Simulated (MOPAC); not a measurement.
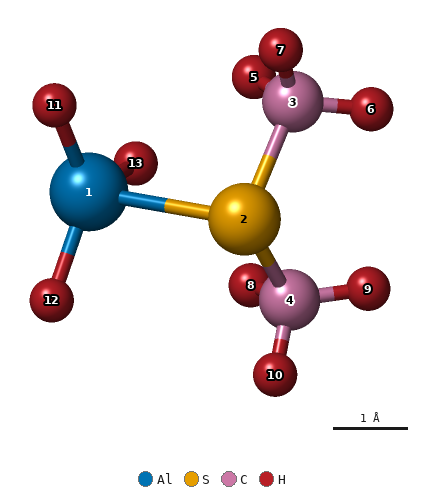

Fig. 1: The structure as given in the input (ball-and-stick view, seen at an oblique angle; atoms are numbered from 1 in the order of the input). Sticks mark near contacts. Bond lengths as drawn: Al–H 1.57 to 1.58 Å, Al–S 2.46 Å, C–H 1.09 Å and C–S 1.81 Å.

# Energy and gradient calculation, with input and output: C2H9AlS

- system: C2H9AlS (Al(SMe2)H3)
- method: PM7-HH, closed shell, dispersion built in (MOPAC 23.2.5)

The geometry comes from this level: GFN2-xTB.

## The input (c2h9als.mop)
```
PM7-HH PL GRADIENTS DISP SCFCRT=1D-6 1SCF AUX(PRECISION=6) T=10M THREADS=1
C2H9AlS charge 0

Al     0.410050 +1     0.630360 +1    -1.734370 +1
S      0.430660 +1     0.720250 +1     0.724080 +1
C      1.021260 +1    -0.989480 +1     0.834410 +1
C     -1.362370 +1     0.469380 +1     0.798300 +1
H      0.790920 +1    -1.526560 +1    -0.087580 +1
H      0.558680 +1    -1.469330 +1     1.691510 +1
H      2.097190 +1    -0.938490 +1     0.974150 +1
H     -1.715090 +1     0.004370 +1    -0.123010 +1
H     -1.598760 +1    -0.146140 +1     1.660420 +1
H     -1.809490 +1     1.451800 +1     0.911720 +1
H      1.967530 +1     0.540740 +1    -1.870300 +1
H     -0.383680 +1     1.969530 +1    -1.902970 +1
H     -0.406900 +1    -0.716450 +1    -1.876360 +1
```

Command:
```bash
mopac c2h9als.mop
```

## Output
```
MOPAC v23.2.5
PM7-HH CALCULATION RESULTS

 *  PM7        - The PM7 Hamiltonian to be used
 *  1SCF       - DO 1 SCF AND THEN STOP
 *  THREADS=1  - MULTI-THREADING NOT USED
 *  SCFCRT     - DEFAULT SCF CRITERION REPLACED BY   0.100E-05
 *  AUX        - OUTPUT AUXILIARY INFORMATION
 *  GRADIENTS  - ALL GRADIENTS TO BE PRINTED
 *  DISP       - PRINT DISPERSION AND HYDROGEN BOND ENERGIES
 *  PL         - MONITOR CONVERGENCE IN DENSITY MATRIX
PM7-HH PL GRADIENTS DISP SCFCRT=1D-6 1SCF AUX(PRECISION=6) T=10M THREADS=1
 C2H9AlS charge 0

   ATOM   CHEMICAL          X               Y               Z
  NUMBER   SYMBOL      (ANGSTROMS)     (ANGSTROMS)     (ANGSTROMS)

     1      Al          0.41005000  *   0.63036000  *  -1.73437000  *
     2       S          0.43066000  *   0.72025000  *   0.72408000  *
     3       C          1.02126000  *  -0.98948000  *   0.83441000  *
     4       C         -1.36237000  *   0.46938000  *   0.79830000  *
     5       H          0.79092000  *  -1.52656000  *  -0.08758000  *
     6       H          0.55868000  *  -1.46933000  *   1.69151000  *
     7       H          2.09719000  *  -0.93849000  *   0.97415000  *
     8       H         -1.71509000  *   0.00437000  *  -0.12301000  *
     9       H         -1.59876000  *  -0.14614000  *   1.66042000  *
    10       H         -1.80949000  *   1.45180000  *   0.91172000  *
    11       H          1.96753000  *   0.54074000  *  -1.87030000  *
    12       H         -0.38368000  *   1.96953000  *  -1.90297000  *
    13       H         -0.40690000  *  -0.71645000  *  -1.87636000  *

          CARTESIAN COORDINATES

    NO.       ATOM           X           Y           Z

     1        Al          0.4101      0.6304     -1.7344
     2         S          0.4307      0.7203      0.7241
     3         C          1.0213     -0.9895      0.8344
     4         C         -1.3624      0.4694      0.7983
     5         H          0.7909     -1.5266     -0.0876
     6         H          0.5587     -1.4693      1.6915
     7         H          2.0972     -0.9385      0.9741
     8         H         -1.7151      0.0044     -0.1230
     9         H         -1.5988     -0.1461      1.6604
    10         H         -1.8095      1.4518      0.9117
    11         H          1.9675      0.5407     -1.8703
    12         H         -0.3837      1.9695     -1.9030
    13         H         -0.4069     -0.7165     -1.8764

           Empirical Formula: C2 H9 Al S  =    13 atoms

      MOLECULAR POINT GROUP   :   Cs

      RHF CALCULATION, NO. OF DOUBLY OCCUPIED LEVELS = 13

  SCF CRITERION =    0.1000E-05
 ITERATION   1 PLS= 0.100E+01 0.000E+00 ENERGY     4175.263651 DELTAE 4075.2636513
 ITERATION   2 PLS= 0.148E+01 0.000E+00 ENERGY      243.757150 DELTAE-3931.5065016
 ITERATION   3 PLS= 0.126E+00 0.000E+00 ENERGY      119.926008 DELTAE -123.8311413
 ITERATION   4 PLS= 0.110E+00 0.000E+00 ENERGY      -23.054194 DELTAE -142.9802029
 ITERATION   5 PLS= 0.765E-01 0.000E+00 ENERGY       45.999102 DELTAE   69.0532966
 ITERATION   6 PLS= 0.814E-01 0.000E+00 ENERGY       40.817767 DELTAE   -5.1813348
 ITERATION   7 PLS= 0.785E-01 0.000E+00 ENERGY       11.855400 DELTAE  -28.9623676
 ITERATION   8 PLS= 0.133E+00 0.000E+00 ENERGY       32.119634 DELTAE   20.2642337
 ITERATION   9 PLS= 0.838E-01 0.000E+00 ENERGY       30.160280 DELTAE   -1.9593540
 ITERATION  10 PLS= 0.560E-01 0.000E+00 ENERGY       18.521116 DELTAE  -11.6391631
 ITERATION  11 PLS= 0.892E-01 0.000E+00 ENERGY       26.711526 DELTAE    8.1904092
 ITERATION  12 PLS= 0.872E-01 0.000E+00 ENERGY       25.460687 DELTAE   -1.2508386
 ITERATION  13 PLS= 0.689E-01 0.000E+00 ENERGY       23.001215 DELTAE   -2.4594723
 ITERATION  14 PLS= 0.984E-01 0.000E+00 ENERGY       23.672924 DELTAE    0.6717091
 ITERATION  15 PLS= 0.374E-01 0.000E+00 ENERGY       19.348524 DELTAE   -4.3243998
 ITERATION  16 PLS= 0.199E-01 0.000E+00 ENERGY       18.294081 DELTAE   -1.0544433
 ITERATION  17 PLS= 0.138E-01 0.000E+00 ENERGY       18.693147 DELTAE    0.3990667
 ITERATION  18 PLS= 0.830E-02 0.000E+00 ENERGY       18.596920 DELTAE   -0.0962271
 ITERATION  19 PLS= 0.878E-02 0.000E+00 ENERGY       15.161401 DELTAE   -3.4355190
 ITERATION  20 PLS= 0.561E-02 0.000E+00 ENERGY       18.137818 DELTAE    2.9764163
 ITERATION  21 PLS= 0.339E-02 0.000E+00 ENERGY       18.130899 DELTAE   -0.0069185
 ITERATION  22 PLS= 0.121E-02 0.000E+00 ENERGY       18.125939 DELTAE   -0.0049599
 ITERATION  23 PLS= 0.155E-02 0.000E+00 ENERGY       18.124988 DELTAE   -0.0009514
 ITERATION  24 PLS= 0.941E-03 0.000E+00 ENERGY       18.123394 DELTAE   -0.0015940
 ITERATION  25 PLS= 0.921E-03 0.000E+00 ENERGY       18.073519 DELTAE   -0.0498750
 ITERATION  26 PLS= 0.301E-03 0.000E+00 ENERGY       18.116339 DELTAE    0.0428200
 ITERATION  27 PLS= 0.406E-03 0.000E+00 ENERGY       18.116261 DELTAE   -0.0000776
 ITERATION  28 PLS= 0.144E-03 0.000E+00 ENERGY       18.116154 DELTAE   -0.0001075
 ITERATION  29 PLS= 0.218E-03 0.000E+00 ENERGY       18.116154 DELTAE    0.0000004
 ITERATION  30 PLS= 0.115E-03 0.000E+00 ENERGY       18.116129 DELTAE   -0.0000254
 ITERATION  31 PLS= 0.122E-03 0.000E+00 ENERGY       18.115126 DELTAE   -0.0010032
 ITERATION  32 PLS= 0.803E-04 0.000E+00 ENERGY       18.116014 DELTAE    0.0008888
 ITERATION  33 PLS= 0.302E-04 0.000E+00 ENERGY       18.116014 DELTAE   -0.0000007

 -------------------------------------------------------------------------------
 PM7-HH PL GRADIENTS DISP SCFCRT=1D-6 1SCF AUX(PRECISION=6) T=10M THREADS=1
 C2H9AlS charge 0

     1SCF WAS SPECIFIED, SO BFGS WAS NOT USED
     SCF FIELD WAS ACHIEVED

                              PM7-HH CALCULATION

          FINAL HEAT OF FORMATION =         18.11601 KCAL/MOL =      75.79740 KJ/MOL

          TOTAL ENERGY            =     -14031.47176 KCAL/MOL = ELECTRONIC ENERGY + CORE-CORE REPULSION
          ENERGY OF ATOMS         =      14038.79819 KCAL/MOL
                              SUM =          7.32643 KCAL/MOL
          DISPERSION ENERGY       =         -0.47263 KCAL/MOL
          H - H CORRECTION ENERGY =         11.26221 KCAL/MOL
                              SUM =         18.11601 KCAL/MOL = FINAL HEAT OF FORMATION

          TOTAL ENERGY            =       -608.46220 EV
          ELECTRONIC ENERGY       =      -2227.91648 EV
          CORE-CORE REPULSION     =       1619.45428 EV
          COSMO AREA              =        138.68 SQUARE ANGSTROMS
          COSMO VOLUME            =        136.28 CUBIC ANGSTROMS

          GRADIENT NORM           =         86.25821          =       23.92372 PER ATOM
          IONIZATION POTENTIAL    =          9.753700 EV
          HOMO LUMO ENERGIES (EV) =         -9.754 -0.929
          NO. OF FILLED LEVELS    =         13
          MOLECULAR WEIGHT        =         92.1346         POINT GROUP:  Cs

          MOLECULAR DIMENSIONS (Angstroms)

            Atom       Atom       Distance
            H    11    H     9     5.06520
            H    12    H     7     4.73947
            H    13    S     2     2.73554

          SCF CALCULATIONS        =          1

          WALL-CLOCK TIME         =      0.078 SECONDS
          COMPUTATION TIME        =      0.033 SECONDS

          LARGEST ATOMIC GRADIENTS

          Atom     Label                     Cartesian Gradients           Cartesian Coordinates       |Gradient|
                                           X          Y          Z        X          Y          Z

            12       H                  20.200    -31.095      6.560   -0.38368    1.96953   -1.90297     37.656
            11       H                 -36.943      3.697      5.776    1.96753    0.54074   -1.87030     37.574
            13       H                  16.077     26.530      3.989   -0.40690   -0.71645   -1.87636     31.276
             8       H                  13.812      9.413     17.213   -1.71509    0.00437   -0.12301     23.993
             5       H                   1.522     16.536     16.436    0.79092   -1.52656   -0.08758     23.364
            10       H                  12.780    -18.738     -1.392   -1.80949    1.45180    0.91172     22.724
             7       H                 -21.832      2.882     -1.939    2.09719   -0.93849    0.97415     22.107
             9       H                   8.054     10.815    -12.651   -1.59876   -0.14614    1.66042     18.490
             6       H                   6.072     11.853    -12.329    0.55868   -1.46933    1.69151     18.149
             4       C                 -14.867     -3.533     -7.358   -1.36237    0.46938    0.79830     16.960

       FINAL  POINT  AND  DERIVATIVES

   PARAMETER     ATOM    TYPE            VALUE        GRADIENT
      1          1 Al    CARTESIAN X     0.410050     -1.890590  KCAL/ANGSTROM
      2          1 Al    CARTESIAN Y     0.630360     -2.853992  KCAL/ANGSTROM
      3          1 Al    CARTESIAN Z    -1.734370      2.226311  KCAL/ANGSTROM
      4          2  S    CARTESIAN X     0.430660     -6.548577  KCAL/ANGSTROM
      5          2  S    CARTESIAN Y     0.720250    -10.704065  KCAL/ANGSTROM
      6          2  S    CARTESIAN Z     0.724080     -9.737850  KCAL/ANGSTROM
      7          3  C    CARTESIAN X     1.021260      3.563048  KCAL/ANGSTROM
      8          3  C    CARTESIAN Y    -0.989480    -14.803139  KCAL/ANGSTROM
      9          3  C    CARTESIAN Z     0.834410     -6.792733  KCAL/ANGSTROM
     10          4  C    CARTESIAN X    -1.362370    -14.866541  KCAL/ANGSTROM
     11          4  C    CARTESIAN Y     0.469380     -3.532547  KCAL/ANGSTROM
     12          4  C    CARTESIAN Z     0.798300     -7.357575  KCAL/ANGSTROM
     13          5  H    CARTESIAN X     0.790920      1.521731  KCAL/ANGSTROM
     14          5  H    CARTESIAN Y    -1.526560     16.535506  KCAL/ANGSTROM
     15          5  H    CARTESIAN Z    -0.087580     16.435613  KCAL/ANGSTROM
     16          6  H    CARTESIAN X     0.558680      6.072447  KCAL/ANGSTROM
     17          6  H    CARTESIAN Y    -1.469330     11.853265  KCAL/ANGSTROM
     18          6  H    CARTESIAN Z     1.691510    -12.328734  KCAL/ANGSTROM
     19          7  H    CARTESIAN X     2.097190    -21.832439  KCAL/ANGSTROM
     20          7  H    CARTESIAN Y    -0.938490      2.882260  KCAL/ANGSTROM
     21          7  H    CARTESIAN Z     0.974150     -1.939210  KCAL/ANGSTROM
     22          8  H    CARTESIAN X    -1.715090     13.812452  KCAL/ANGSTROM
     23          8  H    CARTESIAN Y     0.004370      9.413370  KCAL/ANGSTROM
     24          8  H    CARTESIAN Z    -0.123010     17.212968  KCAL/ANGSTROM
     25          9  H    CARTESIAN X    -1.598760      8.054426  KCAL/ANGSTROM
     26          9  H    CARTESIAN Y    -0.146140     10.815070  KCAL/ANGSTROM
     27          9  H    CARTESIAN Z     1.660420    -12.651384  KCAL/ANGSTROM
     28         10  H    CARTESIAN X    -1.809490     12.779611  KCAL/ANGSTROM
     29         10  H    CARTESIAN Y     1.451800    -18.738091  KCAL/ANGSTROM
     30         10  H    CARTESIAN Z     0.911720     -1.392024  KCAL/ANGSTROM
     31         11  H    CARTESIAN X     1.967530    -36.943282  KCAL/ANGSTROM
     32         11  H    CARTESIAN Y     0.540740      3.697346  KCAL/ANGSTROM
     33         11  H    CARTESIAN Z    -1.870300      5.775805  KCAL/ANGSTROM
     34         12  H    CARTESIAN X    -0.383680     20.200413  KCAL/ANGSTROM
     35         12  H    CARTESIAN Y     1.969530    -31.094549  KCAL/ANGSTROM
     36         12  H    CARTESIAN Z    -1.902970      6.559973  KCAL/ANGSTROM
     37         13  H    CARTESIAN X    -0.406900     16.077303  KCAL/ANGSTROM
     38         13  H    CARTESIAN Y    -0.716450     26.529566  KCAL/ANGSTROM
     39         13  H    CARTESIAN Z    -1.876360      3.988839  KCAL/ANGSTROM

   ATOM   CHEMICAL          X               Y               Z
  NUMBER   SYMBOL      (ANGSTROMS)     (ANGSTROMS)     (ANGSTROMS)

     1      Al          0.41005000  *   0.63036000  *  -1.73437000  *
     2       S          0.43066000  *   0.72025000  *   0.72408000  *
     3       C          1.02126000  *  -0.98948000  *   0.83441000  *
     4       C         -1.36237000  *   0.46938000  *   0.79830000  *
     5       H          0.79092000  *  -1.52656000  *  -0.08758000  *
     6       H          0.55868000  *  -1.46933000  *   1.69151000  *
     7       H          2.09719000  *  -0.93849000  *   0.97415000  *
     8       H         -1.71509000  *   0.00437000  *  -0.12301000  *
     9       H         -1.59876000  *  -0.14614000  *   1.66042000  *
    10       H         -1.80949000  *   1.45180000  *   0.91172000  *
    11       H          1.96753000  *   0.54074000  *  -1.87030000  *
    12       H         -0.38368000  *   1.96953000  *  -1.90297000  *
    13       H         -0.40690000  *  -0.71645000  *  -1.87636000  *

                             CARTESIAN COORDINATES

   1   Al        0.410050000     0.630360000    -1.734370000
   2    S        0.430660000     0.720250000     0.724080000
   3    C        1.021260000    -0.989480000     0.834410000
   4    C       -1.362370000     0.469380000     0.798300000
   5    H        0.790920000    -1.526560000    -0.087580000
   6    H        0.558680000    -1.469330000     1.691510000
   7    H        2.097190000    -0.938490000     0.974150000
   8    H       -1.715090000     0.004370000    -0.123010000
   9    H       -1.598760000    -0.146140000     1.660420000
  10    H       -1.809490000     1.451800000     0.911720000
  11    H        1.967530000     0.540740000    -1.870300000
  12    H       -0.383680000     1.969530000    -1.902970000
  13    H       -0.406900000    -0.716450000    -1.876360000

           Empirical Formula: C2 H9 Al S  =    13 atoms

      MOLECULAR POINT GROUP   :   Cs

                  EIGENVALUES
 -30.06024 -25.32728 -21.45473 -16.24746 -15.88229 -15.36583 -14.91641 -13.47517
 -13.12387 -12.92780 -12.02855 -10.86502  -9.75370  -0.92919  -0.88561  -0.58421
   0.03389   0.06909   0.09527   1.02979   1.61170   2.57342   3.88204   4.25192
   4.59931   4.67899   4.85346   4.96674   5.84301   5.93968  21.55840  21.68990
  22.99252  24.42891  24.61891

              NET ATOMIC CHARGES AND DIPOLE CONTRIBUTIONS

  ATOM NO.   TYPE          CHARGE      No. of ELECS.   s-Pop       p-Pop       d-Pop
    1         Al          -0.352527        3.3525     0.73321     2.12026     0.49905
    2          S           0.518172        5.4818     1.80886     3.53326     0.13971
    3          C          -0.544517        4.5445     1.07166     3.47286
    4          C          -0.544439        4.5444     1.07124     3.47320
    5          H           0.209105        0.7909     0.79089
    6          H           0.171083        0.8289     0.82892
    7          H           0.188773        0.8112     0.81123
    8          H           0.208919        0.7911     0.79108
    9          H           0.171056        0.8289     0.82894
   10          H           0.188813        0.8112     0.81119
   11          H          -0.072380        1.0724     1.07238
   12          H          -0.072405        1.0724     1.07240
   13          H          -0.069653        1.0697     1.06965
 DIPOLE           X         Y         Z       TOTAL
 POINT-CHG.    -0.666    -0.938     6.662     6.760
 HYBRID        -0.335    -0.586    -1.707     1.835
 SUM           -1.001    -1.524     4.955     5.280

          ATOMIC ORBITAL ELECTRON POPULATIONS

     Atom    s        px        py        pz      x^2-y^2     xz        z^2       yz        xy
    1 Al   0.73321   0.86986   0.84580   0.40460   0.12538   0.02290   0.19125   0.02485   0.13468
    2  S   1.80886   0.93591   1.05499   1.54236   0.05529   0.00632   0.04490   0.00706   0.02614
    3  C   1.07166   1.19297   1.06958   1.21031
    4  C   1.07124   1.04951   1.21281   1.21087
    5  H   0.79089
    6  H   0.82892
    7  H   0.81123
    8  H   0.79108
    9  H   0.82894
   10  H   0.81119
   11  H   1.07238
   12  H   1.07240
   13  H   1.06965

 *                    *
 * JOB ENDED NORMALLY *
 *                    *

 TOTAL JOB TIME:             0.09 SECONDS

 == MOPAC DONE ==
```

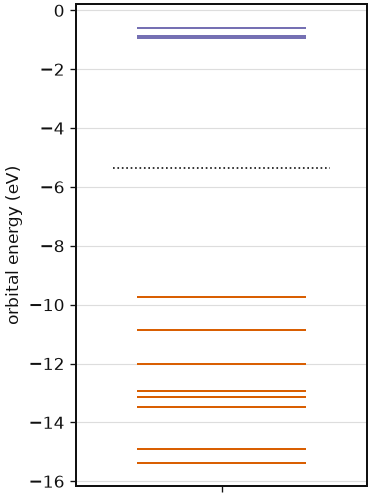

Fig. 2: Orbital energies near the frontier; the dotted line parts filled from empty levels, and levels within 0.02 eV of each other stand side by side. Highest filled −9.75 eV, lowest empty −0.93 eV, 8.82 eV apart.

## Results in brief

- outcome: converged
- total energy: −22.360573 hartree
- dispersion energy: −0.000753 hartree
- heat of formation: 18.12 kcal/mol
- basis functions: 35
- largest force: 1.633 eV/Å
- HOMO: −9.75 eV
- LUMO: −0.93 eV
- dipole moment: 5.28 D
- hardware: 1 thread of Arm Neoverse N1, 60 GiB of memory available, shared host
- peak memory: 0.12 GiB

## Notes

MOPAC's energies along a path are heats of formation.
